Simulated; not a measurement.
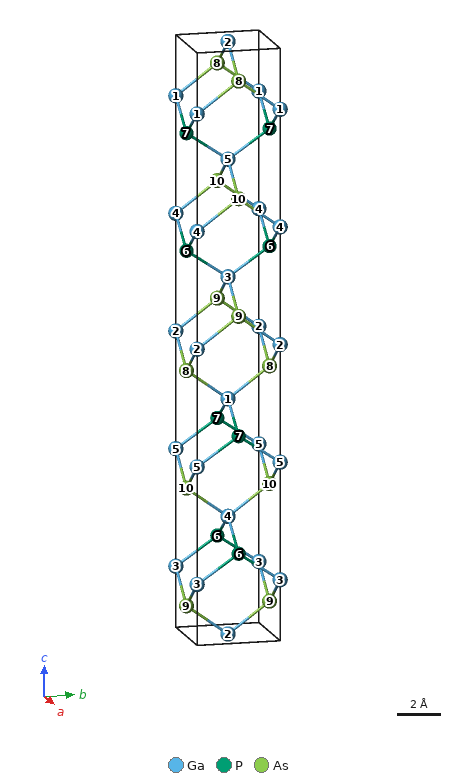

**Figure 1.** The input geometry (ball-and-stick view of the cell 2 times as large as that of the calculation, set on its symmetry axes, seen slightly off an axis; atoms are numbered from 1 in the order of the input). An atom can appear more than once, as a periodic image. Near neighbours in the periodic cell (some may lie outside the picture): Ga has 2 As at 2.47 Å and 2 P at 2.41 Å; Ga has 4 As at 2.47 Å; P has 4 Ga at 2.41 Å; As has 4 Ga at 2.47 Å.

Run report: Ga₅As₃P₂, geometry relaxation (part 1 of 2)

The run: geometry relaxation of Ga₅As₃P₂ (I-4m2, 10 atoms in the cell). Method and program: DFT PBE, scalar-relativistic, plane waves, PAW, no spin polarisation.

The structure was made by a generator, so it may or may not be a known phase. Figures and captions count atoms from 1; the log counts them from 0 in places.

**Input**
```yaml
crystal:
  lattice:
    - [-1.9956305441, 1.9956305441, 14.1369799429]
    - [1.9956305441, -1.9956305441, 14.1369799429]
    - [1.9956305441, 1.9956305441, -14.1369799429]
  atoms:
    - { symbol: Ga, position: [0.8970419302, 0.8970419302, 0.0] }
    - { symbol: Ga, position: [0.5, 0.5, 0.0] }
    - { symbol: Ga, position: [0.1029580698, 0.1029580698, 0.0] }
    - { symbol: Ga, position: [0.6985892662, 0.6985892662, 0.0] }
    - { symbol: Ga, position: [0.3014107338, 0.3014107338, 0.0] }
    - { symbol: P, position: [0.6507695311, 0.1507695311, 0.5] }
    - { symbol: P, position: [0.8492304689, 0.3492304689, 0.5] }
    - { symbol: As, position: [0.4485456991, 0.9485456991, 0.5] }
    - { symbol: As, position: [0.0514543009, 0.5514543009, 0.5] }
    - { symbol: As, position: [0.25, 0.75, 0.5] }
basis:
  ecutwfc: 420
kpoints:
  mp_grid: { grid: [10, 10, 10] }
hamiltonian:
  xc: pbe
scf:
  occupations: { method: fixed }
output:
  forces: true
  stress: true
  eigenvalues: true
relax:
  adjacent_minimum: "off"
  f_tol: 0.001
  max_steps: 60
  cell: { stress_tol: 0.01 }
```

Run on 4 threads of Intel Xeon @ 2.50GHz (Skylake/Cascade Lake), 189 GiB of memory available, shared host.

Launch command:
```bash
dft run input.yaml --threads 4 --pin off --max-ram 8192MiB --backend cpu --events-out ev --progress --plain --runs-dir out
```

**Output**
```
basis.fft_grid_basis auto: the FFT boxes are laid along the combinations [[1, 0, 1], [0, 1, 1], [0, 0, 1]] of the cell's own vectors, 3.991, 3.991 and 14.416 Å long. The dense box has 27×27×100 points. Along the cell's own vectors, as sized, it would have 100×100×100, 13.72 times as many. Of the 8 symmetry operations that the crystal satisfies within crystal.symmetry.tolerance (time reversal apart; of a slab, those that keep its plane) the dense box along the cell's own vectors carries 8, and the one as laid loses 6 of those. basis.fft_grid_basis: typed keeps the cell's own vectors: state it where this run's energies or levels are differenced outside the engine with another run's, or held beside a run that keeps those vectors.
Engine: dft, x86_64-unknown-linux-gnu
Pseudopotentials: kind: paw
Pseudopotential: Ga, paw, valence charge 13, recommended cutoff 420 eV (normal), Ga.paw
Pseudopotential: P, paw, valence charge 5, recommended cutoff 420 eV (normal), P.paw
Pseudopotential: As, paw, valence charge 15, recommended cutoff 420 eV (normal), As.paw
Functional definition: PBE
  parameter kappa = 0.804
  parameter beta = 0.06672455060314922
  exchange = pbe_x(kappa = kappa, mu = beta*pi^2/3)
  correlation = pbe_c(beta = beta)
Crystal: 10 atoms, lattice volume = 225.204 Å³
Basis set: ecut = 420 eV, 4435 PW (Γ), FFT grids on a1+a3, a2+a3, a3, exchange–correlation on 54×54×200 points (8 copies of the dense FFT grid, shifted against one another)
Bands: 72, of which v1, the nominal top of the filled ones, is band 60 counted from 1 (59 counted from 0)
Symmetry: 8 space group operations
Space group: I-4m2 (ITA 119), of the structure as read, at distance tolerance 6.1e-5 Å
k-points: 102 of 1000 (time reversal used)
Non-local potential: Ga, projectors of the file, l = 0: 2, l = 1: 2, l = 2: 3, l = 3: 1
Non-local potential: P, projectors of the file, l = 0: 2, l = 1: 2, l = 2: 2
Non-local potential: As, projectors of the file, l = 0: 2, l = 1: 2, l = 2: 3, l = 3: 1
PAW form: soft (Blöchl's): semilocal exchange-correlation on the pseudo side does not see the compensation charge
PAW one-centre angular grid: Ga, 590 points (default); XC on 64 Gauss nodes
PAW one-centre angular grid: P, 110 points (default); XC on 64 Gauss nodes
PAW one-centre angular grid: As, 590 points (default); XC on 64 Gauss nodes
Initial density: superposition of atomic densities (neutral atoms: chi_scale 0, normalization atom), corrected by the library's trained network
Initial wavefunctions: pseudopotential atomic-orbital guess
Functional: x = pbe(κ = 0.804, μ = 0.2195149727645171), c = pbe(β = 0.06672455060314922)
SCF iter   1: F=—  HF=-34998.623863 eV  |F-HF|=—  |Δ(HF+E_count)|=         —  Δρ=1.68e-3  dr2=1.11e-2  ethr=1.77e-3  ⟨swp⟩=5.1  Hψ=23574  notcnv=0  defer=894
preconditioner: auto → Resta (q_TF=auto, 2.457 Å⁻¹)  ε∞=3.8  [insulator: Δε(μ)=0.662 eV  Ē_g=14.048 eV  n_scr=62 (ndim 8)  ℏωp=23.5 eV  f_vac=0.060  ε∞_Penn≈3.8]
SCF iter   2: F=—  HF=-34998.615318 eV  |F-HF|=—  |Δ(HF+E_count)|=   8.54e-3  Δρ=1.02e-3  dr2=3.11e-3  ethr=9.28e-6  ⟨swp⟩=2.6  Hψ=13452  notcnv=0  defer=1020
SCF iter   3: F=—  HF=-34998.615130 eV  |F-HF|=—  |Δ(HF+E_count)|=   1.88e-4  Δρ=4.69e-4  dr2=8.06e-4  ethr=2.59e-6  ⟨swp⟩=2.0  Hψ=11503  notcnv=0  defer=1020
SCF iter   4: F=—  HF=-34998.615207 eV  |F-HF|=—  |Δ(HF+E_count)|=   7.70e-5  Δρ=1.83e-4  dr2=1.06e-4  ethr=6.72e-7  ⟨swp⟩=2.0  Hψ=10931  notcnv=0  defer=1020
SCF iter   5: F=—  HF=-34998.615303 eV  |F-HF|=—  |Δ(HF+E_count)|=   9.59e-5  Δρ=4.89e-5  dr2=7.99e-6  ethr=8.83e-8  ⟨swp⟩=2.0  Hψ=11299  notcnv=0  defer=911
SCF iter   6: F=—  HF=-34998.615402 eV  |F-HF|=—  |Δ(HF+E_count)|=   9.89e-5  Δρ=1.38e-5  dr2=1.24e-6  ethr=6.66e-9  ⟨swp⟩=2.5  Hψ=13010  notcnv=0  defer=896
SCF iter   7: F=—  HF=-34998.615402 eV  |F-HF|=—  |Δ(HF+E_count)|=   1.98e-7  Δρ=5.12e-6  dr2=1.05e-7  ethr=1.03e-9  ⟨swp⟩=2.6  Hψ=12971  notcnv=0  defer=899
SCF iter   8: F=-34998.615402 eV  HF=-34998.615402 eV  |F-HF|=2.26e-8  |Δ(HF+E_count)|=   1.31e-7  Δρ=2.18e-6  dr2=1.77e-8  ethr=8.33e-11  ⟨swp⟩=12.7  Hψ=38426  notcnv=0
SCF 1 converged in 8 iterations: F = -34998.615402 eV  dr2 = 1.77e-8
  greatest PAW one-centre occupation: 0.999 electrons in one spin orbital (limit 2), on the As atom at site 8 (counted from 0), in its partial waves of l = 2
relax step   1: F+E_penalty+E_count = -34998.61540244 eV  Δ(F+E_penalty+E_count) = +0.000e0 eV  max|allowed force component| = 6.724e-4 eV/Å  Δτ_max = 0.0000 Å  P = +0.001 GPa  Ω = 225.204 Å³  (8 SCF iters, dr2 threshold 1.00e-7 eV, accepted)
Crystal: 10 atoms, lattice volume = 225.206 Å³
Initial density: handed on by an earlier stage of this run
Initial wavefunctions: those handed on with the density
iter 1 solved again at ethr=5.46e-9 eV; its pass at ethr=3.10e-3 eV (dr2=6.55e-6 eV) is discarded
SCF iter   1: F=—  HF=-34998.615434 eV  |F-HF|=—  |Δ(HF+E_count)|=         —  Δρ=5.84e-5  dr2=5.56e-6  ethr=5.46e-9  ⟨swp⟩=3.1  Hψ=27838  notcnv=0  defer=649
preconditioner: auto → Resta (q_TF=auto, 2.457 Å⁻¹)  ε∞=3.8  [insulator: Δε(μ)=0.671 eV  Ē_g=14.032 eV  n_scr=62 (ndim 8)  ℏωp=23.5 eV  f_vac=0.051  ε∞_Penn≈3.8]
SCF iter   2: F=—  HF=-34998.615431 eV  |F-HF|=—  |Δ(HF+E_count)|=   2.59e-6  Δρ=3.52e-5  dr2=2.16e-6  ethr=4.64e-9  ⟨swp⟩=1.0  Hψ=6710  notcnv=0  defer=649
SCF iter   3: F=—  HF=-34998.615432 eV  |F-HF|=—  |Δ(HF+E_count)|=   3.51e-7  Δρ=4.17e-6  dr2=2.92e-8  ethr=1.80e-9  ⟨swp⟩=2.0  Hψ=8754  notcnv=0  defer=649
SCF iter   4: F=—  HF=-34998.615432 eV  |F-HF|=—  |Δ(HF+E_count)|=   1.67e-8  Δρ=2.21e-6  dr2=6.21e-9  ethr=4.13e-12  ⟨swp⟩=10.6  Hψ=39795  notcnv=0
SCF iter   5: F=-34998.615432 eV  HF=-34998.615432 eV  |F-HF|=5.68e-10  |Δ(HF+E_count)|=   8.43e-9  Δρ=6.47e-7  dr2=8.74e-10  ethr=4.13e-12  ⟨swp⟩=4.0  Hψ=25077  notcnv=0
SCF 2 converged in 5 iterations: F = -34998.615432 eV  dr2 = 8.74e-10
relax step   2: F+E_penalty+E_count = -34998.61543157 eV  Δ(F+E_penalty+E_count) = -2.913e-5 eV  max|allowed force component| = 3.940e-4 eV/Å  Δτ_max = 0.0001 Å  P = +0.000 GPa  Ω = 225.206 Å³  energy of the carried Pulay correction = -3.509e-7 eV  (5 SCF iters, dr2 threshold 4.96e-9 eV, accepted)
Crystal: 10 atoms, lattice volume = 225.207 Å³
iter 1 solved again at ethr=3.93e-10 eV; its pass at ethr=3.10e-3 eV (dr2=4.71e-7 eV) is discarded
SCF iter   1: F=—  HF=-34998.615439 eV  |F-HF|=—  |Δ(HF+E_count)|=         —  Δρ=1.59e-5  dr2=3.97e-7  ethr=3.93e-10  ⟨swp⟩=3.1  Hψ=27782  notcnv=0  defer=60
preconditioner: auto → Resta (q_TF=auto, 2.457 Å⁻¹)  ε∞=3.8  [insulator: Δε(μ)=0.670 eV  Ē_g=14.032 eV  n_scr=62 (ndim 8)  ℏωp=23.5 eV  f_vac=0.051  ε∞_Penn≈3.8]
SCF iter   2: F=—  HF=-34998.615436 eV  |F-HF|=—  |Δ(HF+E_count)|=   2.92e-6  Δρ=9.53e-6  dr2=1.52e-7  ethr=3.31e-10  ⟨swp⟩=1.0  Hψ=6713  notcnv=0  defer=60
SCF iter   3: F=—  HF=-34998.615436 eV  |F-HF|=—  |Δ(HF+E_count)|=   2.02e-8  Δρ=8.16e-7  dr2=2.83e-9  ethr=1.27e-10  ⟨swp⟩=2.0  Hψ=8719  notcnv=0  defer=60
SCF iter   4: F=-34998.615436 eV  HF=-34998.615436 eV  |F-HF|=2.91e-10  |Δ(HF+E_count)|=  1.67e-10  Δρ=4.81e-7  dr2=3.23e-10  ethr=1.00e-12  ⟨swp⟩=9.2  Hψ=36551  notcnv=0
SCF 3 converged in 4 iterations: F = -34998.615436 eV  dr2 = 3.23e-10
relax step   3: F+E_penalty+E_count = -34998.61543594 eV  Δ(F+E_penalty+E_count) = -4.362e-6 eV  max|allowed force component| = 2.585e-5 eV/Å  Δτ_max = 0.0000 Å  P = +0.000 GPa  Ω = 225.207 Å³  energy of the carried Pulay correction = -4.810e-7 eV  (4 SCF iters, dr2 threshold 7.02e-10 eV, accepted)
Initial wavefunctions: pseudopotential atomic-orbital guess (no wavefunctions were taken with the density)
iter 1 solved again at ethr=2.40e-7 eV; its pass at ethr=3.10e-3 eV (dr2=2.89e-4 eV) is discarded
SCF iter   1: F=—  HF=-34998.613404 eV  |F-HF|=—  |Δ(HF+E_count)|=         —  Δρ=1.82e-4  dr2=1.59e-6  ethr=2.40e-7  ⟨swp⟩=3.0  Hψ=40698  notcnv=0  defer=1017
preconditioner: auto → Resta (q_TF=auto, 2.457 Å⁻¹)  ε∞=3.8  [insulator: Δε(μ)=0.670 eV  Ē_g=14.039 eV  n_scr=62 (ndim 8)  ℏωp=23.5 eV  f_vac=0.051  ε∞_Penn≈3.8]
SCF iter   2: F=—  HF=-34998.614952 eV  |F-HF|=—  |Δ(HF+E_count)|=   1.55e-3  Δρ=9.18e-5  dr2=3.93e-7  ethr=1.33e-9  ⟨swp⟩=2.2  Hψ=11297  notcnv=0  defer=913
SCF iter   3: F=—  HF=-34998.615437 eV  |F-HF|=—  |Δ(HF+E_count)|=   4.84e-4  Δρ=4.56e-6  dr2=1.26e-8  ethr=3.28e-10  ⟨swp⟩=3.3  Hψ=14301  notcnv=0  defer=936
SCF iter   4: F=—  HF=-34998.615437 eV  |F-HF|=—  |Δ(HF+E_count)|=   7.93e-7  Δρ=1.09e-6  dr2=6.95e-10  ethr=1.05e-11  ⟨swp⟩=2.0  Hψ=12834  notcnv=0  defer=936
SCF iter   5: F=—  HF=-34998.615437 eV  |F-HF|=—  |Δ(HF+E_count)|=   5.41e-8  Δρ=2.69e-7  dr2=2.36e-10  ethr=1.00e-12  ⟨swp⟩=2.0  Hψ=11229  notcnv=0  defer=936
SCF iter   6: F=—  HF=-34998.615437 eV  |F-HF|=—  |Δ(HF+E_count)|=   1.22e-9  Δρ=1.25e-7  dr2=5.62e-11  ethr=1.00e-12  ⟨swp⟩=1.8  Hψ=7059  notcnv=0  defer=936
SCF iter   7: F=—  HF=-34998.615437 eV  |F-HF|=—  |Δ(HF+E_count)|=  1.09e-10  Δρ=5.20e-8  dr2=8.28e-12  ethr=1.00e-12  ⟨swp⟩=1.0  Hψ=6713  notcnv=0  defer=936
SCF iter   8: F=-34998.615437 eV  HF=-34998.615437 eV  |F-HF|=7.28e-12  |Δ(HF+E_count)|=    0.00e0  Δρ=1.54e-8  dr2=6.02e-13  ethr=1.00e-12  ⟨swp⟩=14.6  Hψ=42527  notcnv=0
SCF 4 converged in 8 iterations: F = -34998.615437 eV  dr2 = 6.02e-13
  greatest PAW one-centre occupation: 0.999 electrons in one spin orbital (limit 2), on the As atom at site 7 (counted from 0), in its partial waves of l = 2
relax step   4: F+E_penalty+E_count = -34998.61543747 eV  Δ(F+E_penalty+E_count) = -1.533e-6 eV  max|allowed force component| = 2.507e-5 eV/Å  Δτ_max = 0.0000 Å  P = +0.000 GPa  Ω = 225.207 Å³  stress off target by 1.60e-4 GPa  SCF on the basis re-selected at this cell (its energy is not comparable with the rows above)  (8 SCF iters)
```

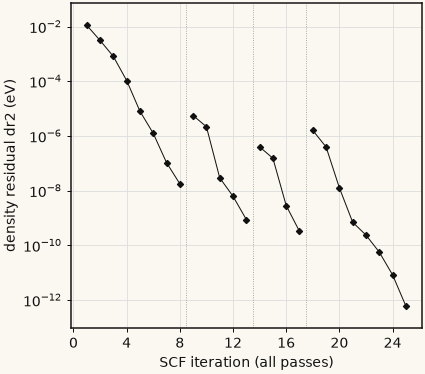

**Figure 2.** Convergence of the self-consistent field: density residual dr2 against the SCF iteration. The dotted lines part the SCF passes of the relaxation: geometry steps, rejected trials and re-solves on a re-selected basis. The passes take 8, 5, 4 and 8 iterations.

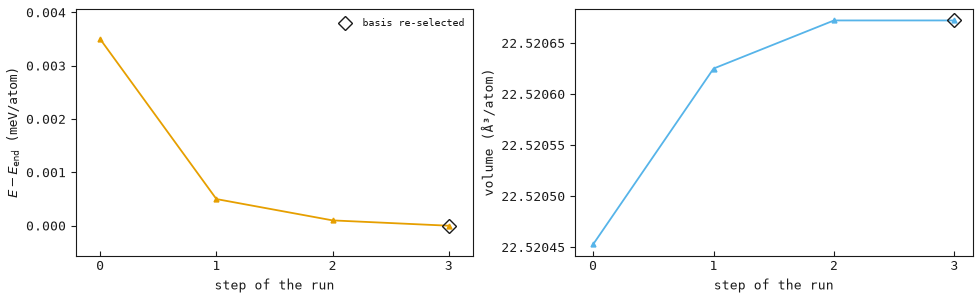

**Figure 3.** Progress of the relaxation, step by step (the first geometry is step 0 here and step 1 in the log). Over 2 geometry steps the energy falls by next to nothing (0.0 meV per atom). Largest force component: 0.00067 eV/Å at the start, under 0.0001 eV/Å at the end. Pressure: 0.00 GPa at the start and 0.00 GPa at the end. The atoms keep their places relative to the cell (all moves are under 0.005 Å). The space group stays I-4m2 (No. 119). A last SCF at the same geometry on a re-selected plane-wave basis shifts the energy by next to nothing (0.0 meV per atom).

```
basis re-selected at this cell: Δ(F+E_penalty+E_count) = -1.533e-6 eV, ΔP = -0.000 GPa vs the last step (what re-selecting the basis moved, of the pressure what is left beyond the Pulay correction that the steps carried, after the strain that the cell walked since its last selection, with what the two solves' SCF thresholds leave and, on support functions, any second-order correction that the steps lacked; it is no measure of the basis error at this ecutwfc). This SCF's stress stands 1.60e-4 GPa from its target on what of the cell is left free (relax.cell.stress_tol is 1.00e-2 GPa) and its largest allowed force component is 2.51e-5 eV/Å (relax.f_tol is 1.00e-3 eV/Å): within both
SCF converged after 8 iterations
Free energy (F): -34998.615437 eV
Harris-Foulkes:  -34998.615437 eV  (|F-HF|=7.28e-12)
Internal energy: -34998.615437 eV  (E = F + TS)
E sigma→0 (E₀):  -34998.615437 eV
Fermi energy:    7.288744 eV
```

Cost: the PBE cell relaxation behind this (10 atoms in its input) took 4.9 min of wall time on 4 threads of Intel Xeon at 2.5 GHz (Skylake/Cascade Lake). The machine was shared with other jobs. The program was a development build.
